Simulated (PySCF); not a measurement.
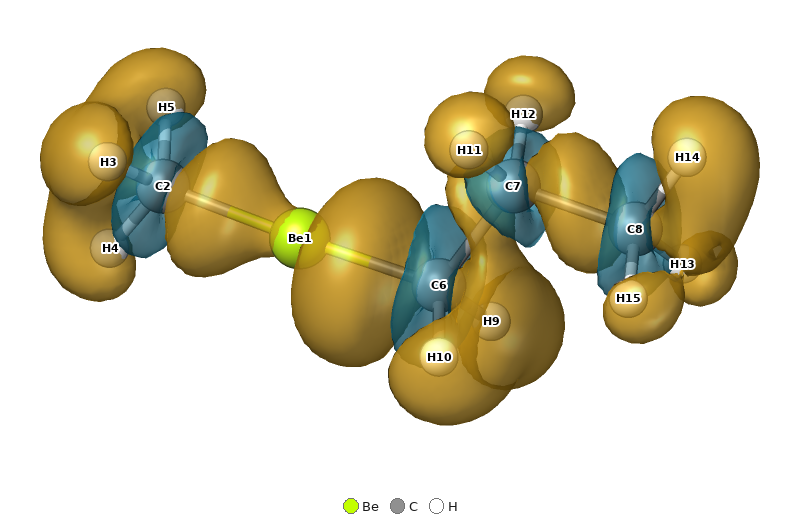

*BeMe(nPr) (C$_{4}$H$_{10}$Be). Fukui function f⁻ = ρ(N) − ρ(N−1) at fixed geometry, surfaces at ±0.015 e/Å³ (yellow positive, teal negative).*

Method: r2SCAN/def2-SVPD; geometry: GFN2-xTB; program: PySCF. No frequency check shows the geometry to be a minimum. GFN2-xTB bond lengths at metals and heavier atoms can be off by up to 0.1 Å and shapes distorted, which carries into these values.

### On which atoms does the density change most on removal of an electron?

f⁻ (Hirshfeld-condensed) is largest on C6 (0.15), Be1 (0.14) and C2 (0.10); the vertical ionisation energy is 9.49 eV (the stability of the cation's solution wasn't checked). Condensed values hint at sites of electrophilic attack but needn't mark the atom that reacts. Shares this close don't rank the sites. Orbital relaxation makes it negative in places (0.21 e in all).

Timing: the PySCF run behind this (15 atoms in its input) took 7.5 min of wall time on one thread of Arm Neoverse V1. The host was shared with other jobs.
